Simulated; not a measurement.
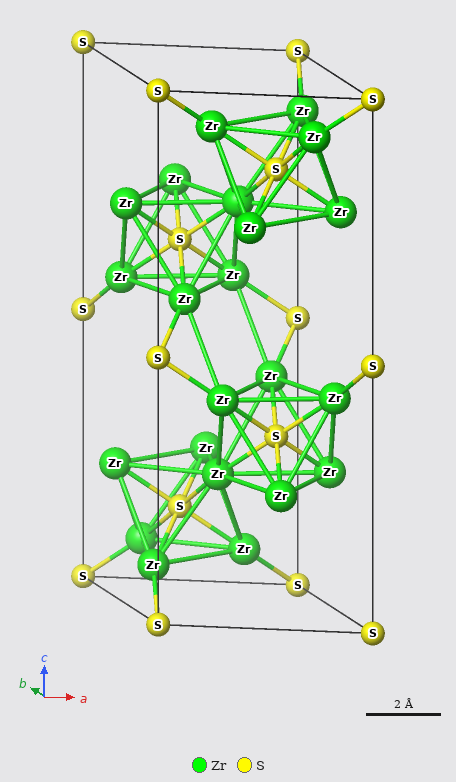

Figure 1. The structure as given in the input (ball-and-stick view of the cell 3 times as large as that of the calculation, set on its symmetry axes, seen slightly off an axis). Near neighbours in the crystal (not all of them lie inside the picture): Zr has 2 S at 2.16 Å and 8 Zr at 3.06 Å; S has 6 Zr at 2.16 Å.

# Zr₃S: single-point calculation

The run: single-point calculation of Zr₃S (8 atoms in the cell). Method and program: DFT PBE, scalar-relativistic, plane waves, PAW, no spin polarisation.

The structure was made by swapping elements on the sites of another compound; it need not be a known phase. It belongs to a series of runs on one base structure; here: anti-AlF3 type (R-3c, No. 167). Figures and captions count atoms from 1; the log counts them from 0 in places.

## Input
```yaml
crystal:
  lattice:
    - [2.9689908084, 1.7141476424, 4.9964666249]
    - [-2.9689908084, 1.7141476424, 4.9964666249]
    - [0.0, -3.4282952849, 4.9964666249]
  atoms:
    - { symbol: Zr, position: [0.1775, 0.3225, 0.75] }
    - { symbol: Zr, position: [0.75, 0.1775, 0.3225] }
    - { symbol: Zr, position: [0.3225, 0.75, 0.1775] }
    - { symbol: Zr, position: [0.8225, 0.6775, 0.25] }
    - { symbol: Zr, position: [0.25, 0.8225, 0.6775] }
    - { symbol: Zr, position: [0.6775, 0.25, 0.8225] }
    - { symbol: S, position: [0.5, 0.5, 0.5] }
    - { symbol: S, position: [0.0, 0.0, 0.0] }
basis:
  ecutwfc: 420
kpoints:
  mp_grid: { grid: [6, 6, 6] }
hamiltonian:
  xc: pbe
scf:
  occupations: { method: gaussian, width: 0.1 }
  lower_state_search: "off"
output:
  forces: true
  stress: true
  eigenvalues: true
```

Machine: 1 thread of Intel Xeon @ 2.50GHz (Skylake/Cascade Lake), 192 GiB of memory available, shared host.

Command:
```bash
dft run input.yaml --threads 1 --pin off --max-ram 2560MiB --backend cpu --events-out ev --progress --plain --runs-dir out
```

## What the program printed
```
Engine: dft, x86_64-unknown-linux-gnu
Pseudopotentials: kind: paw
Pseudopotential: Zr, paw, valence charge 12, recommended cutoff 420 eV (normal), Zr.paw
Pseudopotential: S, paw, valence charge 6, recommended cutoff 420 eV (normal), S.paw
Functional definition: PBE
  parameter kappa = 0.804
  parameter beta = 0.06672455060314922
  exchange = pbe_x(kappa = kappa, mu = beta*pi^2/3)
  correlation = pbe_c(beta = beta)
Crystal: 8 atoms, lattice volume = 152.571 Å³
Basis set: ecut = 420 eV, 2963 PW (Γ), exchange–correlation on 90×90×90 points (8 copies of the dense FFT grid, shifted against one another)
Bands: 51, of which v1, the nominal top of the filled ones, is band 42 counted from 1 (41 counted from 0)
Symmetry: 12 space group operations
Space group: R-3c (ITA 167), of the structure as read, at distance tolerance 5.3e-5 Å
k-points: 32 of 216
Non-local potential: Zr, projectors of the file, l = 0: 3, l = 1: 2, l = 2: 2, l = 3: 2
Non-local potential: S, projectors of the file, l = 0: 2, l = 1: 2, l = 2: 2
PAW form: soft (Blöchl's): semilocal exchange-correlation on the pseudo side does not see the compensation charge
PAW one-centre angular grid: Zr, 590 points (default); XC on 64 Gauss nodes
PAW one-centre angular grid: S, 110 points (default); XC on 64 Gauss nodes
Initial density: superposition of atomic densities (neutral atoms: chi_scale 0, normalization atom), corrected by the library's trained network
Initial wavefunctions: pseudopotential atomic-orbital guess
Functional: x = pbe(κ = 0.804, μ = 0.2195149727645171), c = pbe(β = 0.06672455060314922)
SCF iter   1: F=—  HF=-26899.619426 eV  |F-HF|=—  |Δ(HF+E_count)|=         —  Δρ=8.81e-3  dr2=1.50e-1  ethr=1.77e-3  ⟨swp⟩=7.3  Hψ=6827  notcnv=0
preconditioner: auto → Kerker (q_TF=auto, 2.470 Å⁻¹)  [metal: Δε(μ)=0.005 eV  Ē_g=6.007 eV  σ=0.100 eV  W_gap=0.03  n_scr=44 (ndim 8)  ℏωp=18.0 eV  f_vac=0.000  D(μ)=6.53/eV (n_scr^D=58)]
SCF iter   2: F=—  HF=-26899.576361 eV  |F-HF|=—  |Δ(HF+E_count)|=   4.31e-2  Δρ=5.08e-3  dr2=5.00e-2  ethr=1.79e-4  ⟨swp⟩=2.0  Hψ=2040  notcnv=0
SCF iter   3: F=—  HF=-26899.571013 eV  |F-HF|=—  |Δ(HF+E_count)|=   5.35e-3  Δρ=8.88e-4  dr2=1.19e-3  ethr=5.95e-5  ⟨swp⟩=2.0  Hψ=2144  notcnv=0
SCF iter   4: F=—  HF=-26899.570991 eV  |F-HF|=—  |Δ(HF+E_count)|=   2.28e-5  Δρ=3.02e-4  dr2=2.70e-4  ethr=1.41e-6  ⟨swp⟩=2.2  Hψ=2115  notcnv=0
SCF iter   5: F=—  HF=-26899.570976 eV  |F-HF|=—  |Δ(HF+E_count)|=   1.45e-5  Δρ=8.39e-5  dr2=1.96e-5  ethr=3.22e-7  ⟨swp⟩=2.0  Hψ=1883  notcnv=0
SCF iter   6: F=—  HF=-26899.571122 eV  |F-HF|=—  |Δ(HF+E_count)|=   1.46e-4  Δρ=2.41e-5  dr2=9.65e-7  ethr=2.33e-8  ⟨swp⟩=2.0  Hψ=2007  notcnv=0  defer=9
SCF iter   7: F=-26899.571122 eV  HF=-26899.571122 eV  |F-HF|=3.14e-8  |Δ(HF+E_count)|=   1.35e-7  Δρ=6.84e-6  dr2=8.23e-8  ethr=1.19e-10  ⟨swp⟩=10.6  Hψ=6994  notcnv=0
SCF 1 converged in 7 iterations: F = -26899.571122 eV  dr2 = 8.23e-8
  greatest PAW one-centre occupation: 0.996 electrons in one spin orbital (limit 2), on the Zr atom at site 5 (counted from 0), in its partial waves of l = 0
```

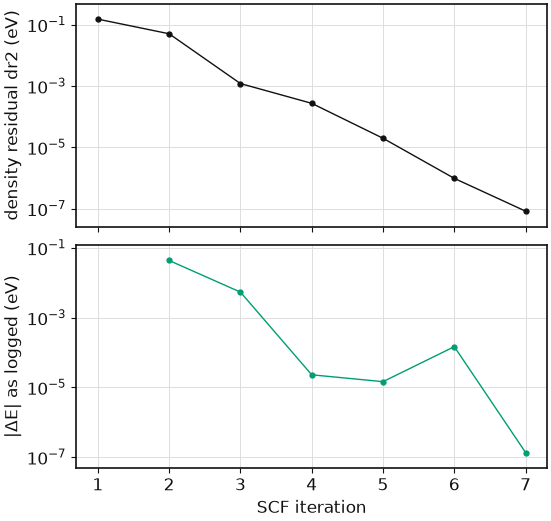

Figure 2. Convergence of the self-consistent field: density residual dr2 and size of the energy change against the SCF iteration. The residual falls at every step.

```
SCF converged after 7 iterations
Free energy (F): -26899.571122 eV
Harris-Foulkes:  -26899.571122 eV  (|F-HF|=3.14e-8)
Internal energy: -26899.537974 eV  (E = F + TS)
E sigma→0 (E₀):  -26899.554548 eV
Entropy (-TS):   -0.033148 eV (-4.143 meV/atom)
Fermi energy:    14.591772 eV
--- Per-component energies (eV) ---
  E_band       = -467.059281
  E_kinetic    = 2315.197265
  E_local      = -4751.993110  (includes V_loc(G=0)·N_el)
  E_nonlocal   = 541.580853
  E_hartree    = 1644.777743
  E_xc         = -1195.804906
  E_vxc        = -1362.963810  (∫ρ·V_xc dr)
  E_paw        = -18930.815998  (= ΣΔE_a)
  E_vpaw       = -498.434422  (= ΣTr[D̂ρ^β])
  E_aug_tail   = 0.000148  (compensation charges beyond the density's cutoff)
  E_ewald      = -6522.479969
  E_smearing   = -0.033148  (= −TS)
  E_closure    = 0.000000  (closes the sum)
  Σ components = -26899.571122   (vs F -26899.571122, Δ=0.00e0)
--- Forces (eV/Å), atoms counted from 1 ---
  atom   1  Zr    -3.93747995     0.00000000     0.00000000
  atom   2  Zr     1.96873997    -3.40995766    -0.00000000
  atom   3  Zr     1.96873997     3.40995766     0.00000000
  atom   4  Zr     3.93747995    -0.00000000    -0.00000000
  atom   5  Zr    -1.96873997     3.40995766     0.00000000
  atom   6  Zr    -1.96873997    -3.40995766    -0.00000000
  atom   7  S     -0.00000000     0.00000000     0.00000000
  atom   8  S      0.00000000     0.00000000     0.00000000
  max |Σ_I F_I| component: 8.88e-16 eV/Å
--- Stress (GPa, compression-positive) ---
       59.660739       0.000000       0.000000
        0.000000      59.660739      -0.000000
        0.000000      -0.000000      60.439405
  P = ⅓ Tr σ = 59.9203 GPa (599.203 kbar)
--- Band table (eV; the first three rows and the last of 32) ---
  k-point 0: bands = ["-33.7884", "-33.5728", "-33.5725", "-33.5725", "-33.4819", "-33.4819", "-14.1187", "-12.8182", "-12.8182", "-12.7677", "-12.0993", "-12.0993", "-12.0979", "-11.8387", "-11.8387", "-11.6112", "-11.5150", "-11.5150", "-11.3909", "-11.3909", "-11.3823", "-11.3619", "-11.2125", "-11.2125", "-1.8040", "2.4201", "6.3692", "6.3692", "6.5278", "10.5633", "10.8039", "11.2381", "11.2381", "11.8963", "11.8963", "12.0870", "12.4450", "13.5022", "13.5022", "14.9114", "14.9932", "15.0936", "15.0936", "15.1216", "15.1216", "15.3791", "15.3791", "16.0713", "16.4183", "16.4183", "17.8812"]
  k-point 1: bands = ["-33.7742", "-33.5873", "-33.5668", "-33.5666", "-33.4881", "-33.4881", "-14.0325", "-12.8957", "-12.7545", "-12.7191", "-12.0775", "-12.0637", "-12.0583", "-11.9026", "-11.8941", "-11.6131", "-11.5440", "-11.5206", "-11.4988", "-11.4005", "-11.3727", "-11.3392", "-11.2335", "-11.2328", "-1.5725", "1.9819", "6.5908", "6.7048", "6.8271", "10.2828", "10.6025", "10.6201", "10.9053", "12.0249", "12.1884", "12.3699", "12.5674", "13.5697", "13.7058", "14.6091", "14.7876", "14.8647", "15.2051", "15.2435", "15.3051", "15.5039", "15.5721", "15.7720", "16.3261", "16.7168", "17.9323"]
  k-point 2: bands = ["-33.7353", "-33.6274", "-33.5504", "-33.5504", "-33.5049", "-33.5048", "-13.7934", "-13.1290", "-12.5801", "-12.5705", "-12.1180", "-12.0862", "-12.0049", "-11.9213", "-11.9207", "-11.7082", "-11.6596", "-11.6357", "-11.4502", "-11.4034", "-11.3745", "-11.3532", "-11.2867", "-11.2838", "-0.9328", "1.0310", "7.2287", "7.3048", "7.7435", "9.2620", "9.4183", "9.7842", "11.5186", "12.2927", "12.6019", "12.8452", "12.8481", "13.7113", "13.8021", "13.9070", "14.3037", "14.3170", "14.8234", "14.9802", "15.7202", "15.8375", "16.0040", "16.1291", "16.7201", "17.2293", "17.6827"]
  k-point 31: bands = ["-33.6820", "-33.6820", "-33.5276", "-33.5276", "-33.5276", "-33.5276", "-13.4252", "-13.4252", "-12.3475", "-12.3475", "-12.3475", "-12.3475", "-11.8553", "-11.8553", "-11.7723", "-11.7723", "-11.7723", "-11.7723", "-11.4738", "-11.4738", "-11.3489", "-11.3489", "-11.3489", "-11.3489", "0.0361", "0.0361", "8.2721", "8.2721", "8.2721", "8.2721", "8.7202", "8.7202", "12.4309", "12.4309", "13.1619", "13.1619", "13.1619", "13.1619", "13.2947", "13.2947", "14.7451", "14.7451", "14.7451", "14.7451", "15.0600", "15.0600", "16.7681", "16.7681", "16.7681", "16.7681", "17.3459"]
```

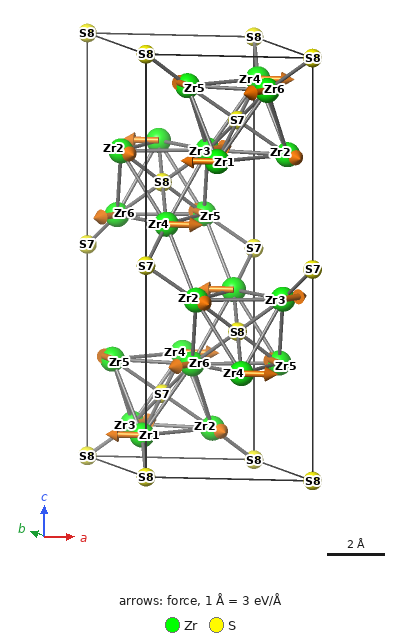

Figure 3. Forces on the atoms as orange arrows (ball-and-stick view of the cell 3 times as large as that of the calculation, set on its symmetry axes, seen slightly off an axis; atoms are numbered from 1 in the order of the input). The largest act on all 6 Zr atoms (3.94 eV/Å). The geometry is not a stationary point of this energy.

## Summary

| quantity | value |
| --- | --- |
| outcome | converged |
| space group (tolerance 0.01 Å) | R-3c (167) |
| electrons treated | 84 |
| free energy | −26899.5711 eV |
| Fermi energy | 14.592 eV |
| gap on the k-point mesh | none (metallic) |
| pressure | 59.92 GPa |
| largest force (length of the vector) | 3.937 eV/Å |
| wall time | 20 s |
| peak memory | 0.58 GiB |

The cell is under a pressure of 60 GPa at this level, so it is not at its equilibrium volume.
